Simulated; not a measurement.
# Run report: CsTi, geometry relaxation (part 1 of 2)

- system: CsTi (2 atoms in the cell)
- method: DFT r2SCAN, scalar-relativistic, plane waves, PAW, no spin polarisation

The structure was made by swapping elements on the sites of another compound; it need not be a known phase. It belongs to a series of runs on one base structure; here: CuAu (L1_0) type (P4/mmm, No. 123).

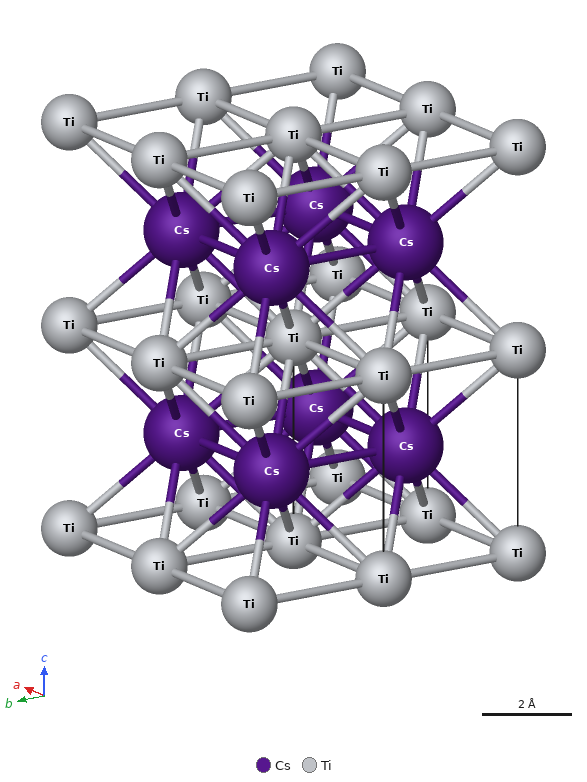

The structure as given in the input (ball-and-stick view of the cell of the calculation, repeated 2 × 2 × 2, seen at an oblique angle).

### Input file
```yaml
crystal:
  lattice:
    - [3.6317434275, 0.0, 0.0]
    - [0.0, 3.6317434275, 0.0]
    - [0.0, 0.0, 4.7601779925]
  atoms:
    - { symbol: Cs, position: [0.5, 0.5, 0.5] }
    - { symbol: Ti, position: [0.0, 0.0, 0.0] }
basis:
  ecutwfc: 500
kpoints:
  mp_grid: { grid: [16, 16, 12] }
hamiltonian:
  xc: r2scan
scf:
  occupations: { method: gaussian, width: 0.1 }
output:
  forces: true
  stress: true
  eigenvalues: true
relax:
  adjacent_minimum: "off"
  f_tol: 0.01
  max_steps: 80
  cell: { stress_tol: 0.05 }
```

Run as:
```bash
dft run input.yaml --threads 1 --pin off --max-ram 2560MiB --backend cpu --events-out ev --progress --plain --runs-dir out
```

### The program's output
```
Engine: dft, x86_64-unknown-linux-gnu
Pseudopotentials: kind: paw
Pseudopotential: Cs, paw, valence charge 9, recommended cutoff 500 eV (meta_gga), Cs.paw
Pseudopotential: Ti, paw, valence charge 12, recommended cutoff 500 eV (meta_gga), Ti.paw
Functional definition: r2SCAN
  parameter k0 = 0.174
  parameter k1 = 0.065
  parameter a1 = 4.9479
  exchange = r2scan_x(k0 = k0, k1 = k1, a1 = a1)
  correlation = r2scan_c
Crystal: 2 atoms, lattice volume = 62.785 Å³
Basis set: ecut = 500 eV, 1609 PW (Γ), exchange–correlation on 108×108×144 points (64 copies of the dense FFT grid, shifted against one another)
Bands: 15, of which v1, the nominal top of the filled ones, is band 11 counted from 1 (10 counted from 0)
Symmetry: 16 space group operations
Space group: P4/mmm (ITA 123), of the structure as read, at distance tolerance 4.0e-5 Å
k-points: 315 of 3072
Non-local potential: Cs, projectors of the file, l = 0: 3, l = 1: 2, l = 2: 2, l = 3: 2
Non-local potential: Ti, projectors of the file, l = 0: 3, l = 1: 2, l = 2: 3, l = 3: 1
PAW form: soft (Blöchl's): semilocal exchange-correlation on the pseudo side does not see the compensation charge
PAW frozen core: Cs, regenerated for the run's functional (the file was generated under x = pbe(κ = 0.804, μ = 0.2195149727645171), c = pbe(β = 0.06672455060314922))
PAW frozen core: Ti, regenerated for the run's functional (the file was generated under x = pbe(κ = 0.804, μ = 0.2195149727645171), c = pbe(β = 0.06672455060314922))
PAW one-centre angular grid: Cs, 302 points (default); XC on 160 Gauss nodes
PAW one-centre angular grid: Ti, 590 points (default); XC on 160 Gauss nodes
Initial density: superposition of atomic densities (neutral atoms: chi_scale 0, normalization atom), corrected by the library's trained network
Initial wavefunctions: pseudopotential atomic-orbital guess
Functional: x = r2scan, c = r2scan; τ floored in thin density (d = 2e-4 eV/Å³)
SCF iter   1: F=—  HF=-8186.307105 eV  |F-HF|=—  |Δ(HF+E_count)|=         —  Δρ=1.73e-2  dr2=2.60e-1  dr2_τ=1.70e-2  ethr=1.77e-3  ⟨swp⟩=5.0  Hψ=26689  notcnv=0
preconditioner: auto → Kerker (q_TF=auto, 2.273 Å⁻¹)  [metal: Δε(μ)=0.001 eV  Ē_g=6.973 eV  σ=0.100 eV  W_gap=0.00  n_scr=14 (ndim 8)  ℏωp=15.5 eV  f_vac=0.000  D(μ)=4.37/eV (n_scr^D=40)]
SCF iter   2: F=—  HF=-8186.361927 eV  |F-HF|=—  |Δ(HF+E_count)|=   5.48e-2  Δρ=1.23e-2  dr2=1.05e-1  dr2_τ=1.11e-2  ethr=1.24e-3  ⟨swp⟩=2.3  Hψ=9981  notcnv=0  defer=1
SCF iter   3: F=—  HF=-8186.354763 eV  |F-HF|=—  |Δ(HF+E_count)|=   7.16e-3  Δρ=5.44e-3  dr2=1.25e-2  dr2_τ=5.37e-4  ethr=5.02e-4  ⟨swp⟩=2.0  Hψ=6614  notcnv=0  defer=1
SCF iter   4: F=—  HF=-8186.360091 eV  |F-HF|=—  |Δ(HF+E_count)|=   5.33e-3  Δρ=3.35e-3  dr2=4.49e-3  dr2_τ=1.29e-4  ethr=5.96e-5  ⟨swp⟩=1.7  Hψ=5120  notcnv=0  defer=1
SCF iter   5: F=—  HF=-8186.363234 eV  |F-HF|=—  |Δ(HF+E_count)|=   3.14e-3  Δρ=5.59e-4  dr2=1.75e-4  dr2_τ=1.00e-5  ethr=2.14e-5  ⟨swp⟩=2.9  Hψ=7515  notcnv=0  defer=1
SCF iter   6: F=—  HF=-8186.363394 eV  |F-HF|=—  |Δ(HF+E_count)|=   1.60e-4  Δρ=2.74e-4  dr2=5.48e-5  dr2_τ=1.85e-6  ethr=8.33e-7  ⟨swp⟩=2.6  Hψ=7883  notcnv=0  defer=1
SCF iter   7: F=—  HF=-8186.363430 eV  |F-HF|=—  |Δ(HF+E_count)|=   3.59e-5  Δρ=1.49e-4  dr2=1.53e-5  dr2_τ=6.53e-7  ethr=2.61e-7  ⟨swp⟩=2.5  Hψ=7266  notcnv=0  defer=1
SCF iter   8: F=—  HF=-8186.363433 eV  |F-HF|=—  |Δ(HF+E_count)|=   3.01e-6  Δρ=2.47e-5  dr2=5.29e-7  dr2_τ=1.74e-8  ethr=7.30e-8  ⟨swp⟩=2.2  Hψ=6226  notcnv=0  defer=1
SCF iter   9: F=—  HF=-8186.363433 eV  |F-HF|=—  |Δ(HF+E_count)|=   3.94e-7  Δρ=2.28e-5  dr2=4.56e-7  dr2_τ=1.30e-8  ethr=4.76e-10  ⟨swp⟩=5.4  Hψ=19978  notcnv=0
SCF iter  10: F=-8186.363433 eV  HF=-8186.363433 eV  |F-HF|=4.31e-9  |Δ(HF+E_count)|=   2.55e-8  Δρ=2.54e-6  dr2=5.16e-9  dr2_τ=1.12e-10  ethr=4.76e-10  ⟨swp⟩=3.0  Hψ=16504  notcnv=0
SCF 1 converged in 10 iterations: F = -8186.363433 eV  dr2 = 5.16e-9
  greatest PAW one-centre occupation: 1.000 electrons in one spin orbital (limit 2), on the Ti atom at site 1 (counted from 0), in its partial waves of l = 1
relax step   1: F+E_penalty+E_count = -8186.36343324 eV  Δ(F+E_penalty+E_count) = +0.000e0 eV  max|allowed force component| = 4.575e-29 eV/Å  Δτ_max = 0.0000 Å  P = +1.552 GPa  Ω = 62.785 Å³  (10 SCF iters, dr2 threshold 1.00e-7 eV, accepted)
Crystal: 2 atoms, lattice volume = 64.901 Å³
Basis set: ecut = 500 eV, 1651 PW (Γ), exchange–correlation on 108×108×144 points (64 copies of the dense FFT grid, shifted against one another)
Initial density: handed on by an earlier stage of this run
Initial wavefunctions: those handed on with the density
iter 1 solved again at ethr=3.21e-5 eV; its pass at ethr=3.10e-3 eV (dr2=6.73e-3 eV) is discarded
SCF iter   1: F=—  HF=-8186.380749 eV  |F-HF|=—  |Δ(HF+E_count)|=         —  Δρ=3.02e-3  dr2=7.00e-3  dr2_τ=2.62e-2  ethr=3.21e-5  ⟨swp⟩=2.0  Hψ=31997  notcnv=0
preconditioner: auto → Kerker (q_TF=auto, 2.261 Å⁻¹)  [metal: Δε(μ)=0.003 eV  Ē_g=6.915 eV  σ=0.100 eV  W_gap=0.02  n_scr=14 (ndim 8)  ℏωp=15.3 eV  f_vac=0.000  D(μ)=5.89/eV (n_scr^D=66)]
SCF iter   2: F=—  HF=-8186.451019 eV  |F-HF|=—  |Δ(HF+E_count)|=   7.03e-2  Δρ=3.37e-3  dr2=6.69e-3  dr2_τ=2.43e-4  ethr=3.21e-5  ⟨swp⟩=2.0  Hψ=9429  notcnv=0
SCF iter   3: F=—  HF=-8186.451247 eV  |F-HF|=—  |Δ(HF+E_count)|=   2.27e-4  Δρ=1.49e-3  dr2=1.60e-3  dr2_τ=3.55e-5  ethr=3.18e-5  ⟨swp⟩=1.0  Hψ=4730  notcnv=0
SCF iter   4: F=—  HF=-8186.451949 eV  |F-HF|=—  |Δ(HF+E_count)|=   7.02e-4  Δρ=7.82e-4  dr2=4.35e-4  dr2_τ=1.87e-5  ethr=7.61e-6  ⟨swp⟩=2.5  Hψ=6954  notcnv=0
SCF iter   5: F=—  HF=-8186.451999 eV  |F-HF|=—  |Δ(HF+E_count)|=   5.02e-5  Δρ=5.61e-4  dr2=2.60e-4  dr2_τ=1.36e-5  ethr=2.07e-6  ⟨swp⟩=2.9  Hψ=7487  notcnv=0
SCF iter   6: F=—  HF=-8186.452020 eV  |F-HF|=—  |Δ(HF+E_count)|=   2.13e-5  Δρ=2.04e-4  dr2=1.95e-5  dr2_τ=6.29e-7  ethr=1.24e-6  ⟨swp⟩=2.0  Hψ=5404  notcnv=0
SCF iter   7: F=—  HF=-8186.452051 eV  |F-HF|=—  |Δ(HF+E_count)|=   3.04e-5  Δρ=1.30e-4  dr2=7.72e-6  dr2_τ=2.21e-7  ethr=9.29e-8  ⟨swp⟩=2.1  Hψ=6806  notcnv=0
SCF iter   8: F=—  HF=-8186.452054 eV  |F-HF|=—  |Δ(HF+E_count)|=   3.65e-6  Δρ=6.59e-5  dr2=2.61e-6  dr2_τ=6.03e-8  ethr=3.67e-8  ⟨swp⟩=2.8  Hψ=7631  notcnv=0
SCF iter   9: F=—  HF=-8186.452055 eV  |F-HF|=—  |Δ(HF+E_count)|=   3.35e-7  Δρ=3.21e-5  dr2=6.85e-7  dr2_τ=1.88e-8  ethr=1.24e-8  ⟨swp⟩=1.2  Hψ=4896  notcnv=0
SCF iter  10: F=-8186.452055 eV  HF=-8186.452055 eV  |F-HF|=5.65e-10  |Δ(HF+E_count)|=   4.67e-8  Δρ=2.22e-6  dr2=3.19e-9  dr2_τ=1.92e-10  ethr=9.52e-10  ⟨swp⟩=2.3  Hψ=17649  notcnv=0
the search or the solves at the SCF's close seem to have found levels that the self-consistency loop had missed (the run counts 2). By its estimate they hold under 1e-12 electrons; where the run keeps them, the occupations were computed again with them
SCF 2 converged in 10 iterations: F = -8186.452055 eV  dr2 = 3.19e-9
relax step   2: F+E_penalty+E_count = -8186.45205469 eV  Δ(F+E_penalty+E_count) = -8.862e-2 eV  max|allowed force component| = 4.068e-31 eV/Å  Δτ_max = 0.0000 Å  P = +1.184 GPa  Ω = 64.901 Å³  energy of the carried Pulay correction = -3.929e-4 eV  (10 SCF iters, dr2 threshold 2.00e-7 eV, accepted)
[... from here on the SCF iterations and repeated set-up lines of each step are left out, up to the last step ...]
SCF 3 converged in 10 iterations: F = -8186.537851 eV  dr2 = 2.63e-9
relax step   3: F+E_penalty+E_count = -8186.53785131 eV  Δ(F+E_penalty+E_count) = -8.580e-2 eV  max|allowed force component| = 4.068e-31 eV/Å  Δτ_max = 0.0000 Å  P = +0.878 GPa  Ω = 66.620 Å³  energy of the carried Pulay correction = -6.953e-4 eV  (10 SCF iters, dr2 threshold 2.00e-7 eV, accepted)
SCF 4 converged in 10 iterations: F = -8186.620797 eV  dr2 = 4.29e-9
relax step   4: F+E_penalty+E_count = -8186.62079667 eV  Δ(F+E_penalty+E_count) = -8.295e-2 eV  max|allowed force component| = 1.966e-30 eV/Å  Δτ_max = 0.0000 Å  P = +0.630 GPa  Ω = 67.665 Å³  energy of the carried Pulay correction = -8.615e-4 eV  (10 SCF iters, dr2 threshold 2.00e-7 eV, accepted)
SCF 5 converged in 8 iterations: F = -8186.701169 eV  dr2 = 1.72e-7
relax step   5: F+E_penalty+E_count = -8186.70116920 eV  Δ(F+E_penalty+E_count) = -8.037e-2 eV  max|allowed force component| = 4.684e-30 eV/Å  Δτ_max = 0.0000 Å  P = +0.574 GPa  Ω = 67.467 Å³  energy of the carried Pulay correction = -7.882e-4 eV  (8 SCF iters, dr2 threshold 2.00e-7 eV, accepted)
SCF 6 converged in 8 iterations: F = -8186.752221 eV  dr2 = 9.16e-8
relax step   6: F+E_penalty+E_count = -8186.75222135 eV  Δ(F+E_penalty+E_count) = -5.105e-2 eV  max|allowed force component| = 7.938e-30 eV/Å  Δτ_max = 0.0000 Å  P = +0.474 GPa  Ω = 67.657 Å³  energy of the carried Pulay correction = -7.888e-4 eV  (8 SCF iters, dr2 threshold 2.00e-7 eV, accepted)
SCF 7 converged in 8 iterations: F = -8186.772492 eV  dr2 = 1.06e-7
relax step   7: F+E_penalty+E_count = -8186.77249179 eV  Δ(F+E_penalty+E_count) = -2.027e-2 eV  max|allowed force component| = 4.709e-30 eV/Å  Δτ_max = 0.0000 Å  P = -0.142 GPa  Ω = 69.910 Å³  energy of the carried Pulay correction = -1.172e-3 eV  (8 SCF iters, dr2 threshold 2.00e-7 eV, accepted)
SCF 8 converged in 10 iterations: F = -8186.776354 eV  dr2 = 3.11e-8
relax step   8: F+E_penalty+E_count = -8186.77635445 eV  Δ(F+E_penalty+E_count) = -3.863e-3 eV  max|allowed force component| = 7.889e-31 eV/Å  Δτ_max = 0.0000 Å  P = +0.038 GPa  Ω = 68.864 Å³  energy of the carried Pulay correction = -9.666e-4 eV  (10 SCF iters, dr2 threshold 2.00e-7 eV, accepted)
SCF 9 converged in 10 iterations: F = -8186.776416 eV  dr2 = 1.28e-9
relax step   9: F+E_penalty+E_count = -8186.77641573 eV  Δ(F+E_penalty+E_count) = -6.128e-5 eV  max|allowed force component| = 2.342e-30 eV/Å  Δτ_max = 0.0000 Å  P = -0.008 GPa  Ω = 68.969 Å³  energy of the carried Pulay correction = -9.832e-4 eV  (10 SCF iters, dr2 threshold 3.18e-8 eV, accepted)
SCF 10 converged in 13 iterations: F = -8186.789140 eV  dr2 = 1.94e-11
relax step  10: F+E_penalty+E_count = -8186.78914021 eV  Δ(F+E_penalty+E_count) = -1.272e-2 eV  max|allowed force component| = 1.602e-30 eV/Å  Δτ_max = 0.0000 Å  P = +0.297 GPa  Ω = 68.969 Å³  stress off target by 7.75e-1 GPa  SCF on the basis re-selected at this cell (its energy is not comparable with the rows above)  (13 SCF iters)
SCF 11 converged in 36 iterations: F = -8186.808838 eV  dr2 = 5.61e-8
relax step  11: F+E_penalty+E_count = -8186.80883827 eV  Δ(F+E_penalty+E_count) = -1.970e-2 eV  max|allowed force component| = 1.701e-30 eV/Å  Δτ_max = 0.0000 Å  P = +0.211 GPa  Ω = 69.579 Å³  energy of the carried Pulay correction = -8.011e-5 eV  (36 SCF iters, dr2 threshold 2.00e-7 eV, accepted)
SCF 12 converged in 10 iterations: F = -8186.830502 eV  dr2 = 2.67e-8
relax step  12: F+E_penalty+E_count = -8186.83050184 eV  Δ(F+E_penalty+E_count) = -2.166e-2 eV  max|allowed force component| = 2.373e-30 eV/Å  Δτ_max = 0.0000 Å  P = +0.903 GPa  Ω = 68.819 Å³  energy of the carried Pulay correction = +1.539e-4 eV  (10 SCF iters, dr2 threshold 2.00e-7 eV, accepted)
SCF 13 converged in 8 iterations: F = -8186.842161 eV  dr2 = 7.88e-8
relax step  13: F+E_penalty+E_count = -8186.84216101 eV  Δ(F+E_penalty+E_count) = -1.166e-2 eV  max|allowed force component| = 1.590e-30 eV/Å  Δτ_max = 0.0000 Å  P = +0.112 GPa  Ω = 71.840 Å³  energy of the carried Pulay correction = -3.862e-4 eV  (8 SCF iters, dr2 threshold 2.00e-7 eV, accepted)
SCF 14 converged in 6 iterations: F = -8186.842320 eV  dr2 = 2.19e-8
relax step  14: F+E_penalty+E_count = -8186.84232000 eV  Δ(F+E_penalty+E_count) = -1.590e-4 eV  max|allowed force component| = 5.177e-31 eV/Å  Δτ_max = 0.0000 Å  P = +0.004 GPa  Ω = 72.303 Å³  energy of the carried Pulay correction = -4.673e-4 eV  (6 SCF iters, dr2 threshold 7.43e-8 eV, accepted)
Basis set: ecut = 500 eV, 1813 PW (Γ), exchange–correlation on 96×96×216 points (64 copies of the dense FFT grid, shifted against one another)
iter 1 solved again at ethr=5.64e-6 eV; its pass at ethr=3.10e-3 eV (dr2=1.18e-3 eV) is discarded
SCF iter   1: F=—  HF=-8186.843006 eV  |F-HF|=—  |Δ(HF+E_count)|=         —  Δρ=1.92e-4  dr2=2.79e-6  dr2_τ=1.93e-5  ethr=5.64e-6  ⟨swp⟩=1.9  Hψ=36038  notcnv=0
eigensolver tolerance schedule: the retry pair's looser diagonalisation over-reported the residual by 423.27 of it (diagonalisation noise at 3.37 of the residual, at the tolerance the schedule requests for it); recorded, not acted on — ethr = c·dr2/N_el stays at c = 1.0e-1
preconditioner: auto → Kerker (q_TF=auto, 2.220 Å⁻¹)  [metal: Δε(μ)=0.002 eV  Ē_g=7.297 eV  σ=0.100 eV  W_gap=0.01  n_scr=16 (ndim 8)  ℏωp=14.5 eV  f_vac=0.000  D(μ)=5.95/eV (n_scr^D=56)]
SCF iter   2: F=—  HF=-8186.843093 eV  |F-HF|=—  |Δ(HF+E_count)|=   8.61e-5  Δρ=9.73e-5  dr2=1.26e-6  dr2_τ=2.19e-6  ethr=1.33e-8  ⟨swp⟩=2.3  Hψ=8382  notcnv=0
SCF iter   3: F=—  HF=-8186.843129 eV  |F-HF|=—  |Δ(HF+E_count)|=   3.61e-5  Δρ=3.77e-5  dr2=3.96e-7  dr2_τ=2.70e-7  ethr=6.00e-9  ⟨swp⟩=2.0  Hψ=7891  notcnv=0
SCF iter   4: F=—  HF=-8186.843133 eV  |F-HF|=—  |Δ(HF+E_count)|=   4.24e-6  Δρ=8.80e-6  dr2=4.01e-8  dr2_τ=1.00e-8  ethr=1.88e-9  ⟨swp⟩=2.0  Hψ=7861  notcnv=0
SCF iter   5: F=—  HF=-8186.843133 eV  |F-HF|=—  |Δ(HF+E_count)|=   8.63e-8  Δρ=2.74e-6  dr2=6.21e-9  dr2_τ=2.61e-10  ethr=1.91e-10  ⟨swp⟩=2.1  Hψ=5817  notcnv=0
SCF iter   6: F=—  HF=-8186.843133 eV  |F-HF|=—  |Δ(HF+E_count)|=   3.40e-9  Δρ=8.85e-7  dr2=9.51e-10  dr2_τ=1.71e-11  ethr=2.96e-11  ⟨swp⟩=2.1  Hψ=5788  notcnv=0
SCF iter   7: F=—  HF=-8186.843133 eV  |F-HF|=—  |Δ(HF+E_count)|=  2.17e-10  Δρ=1.97e-7  dr2=4.60e-11  dr2_τ=1.72e-12  ethr=4.53e-12  ⟨swp⟩=2.0  Hψ=5583  notcnv=0
SCF iter   8: F=—  HF=-8186.843133 eV  |F-HF|=—  |Δ(HF+E_count)|=  1.91e-11  Δρ=1.32e-7  dr2=2.74e-11  dr2_τ=4.37e-13  ethr=1.00e-12  ⟨swp⟩=5.0  Hψ=18616  notcnv=0
SCF iter   9: F=-8186.843133 eV  HF=-8186.843133 eV  |F-HF|=1.82e-12  |Δ(HF+E_count)|=  3.64e-12  Δρ=1.76e-8  dr2=3.59e-13  dr2_τ=9.29e-15  ethr=1.00e-12  ⟨swp⟩=5.0  Hψ=17325  notcnv=0
SCF 15 converged in 9 iterations: F = -8186.843133 eV  dr2 = 3.59e-13
relax step  15: F+E_penalty+E_count = -8186.84313292 eV  Δ(F+E_penalty+E_count) = -8.129e-4 eV  max|allowed force component| = 6.040e-31 eV/Å  Δτ_max = 0.0000 Å  P = +0.007 GPa  Ω = 72.303 Å³  stress off target by 1.54e-2 GPa  SCF on the basis re-selected at this cell (its energy is not comparable with the rows above)  (9 SCF iters)
```

Timing: the r2SCAN cell relaxation behind this (2 atoms in its input) took 11 min on one thread of Intel Xeon Platinum 8488C (Sapphire Rapids), with a peak memory of 1.3 GiB. The host was shared with other jobs. The program was a development build.
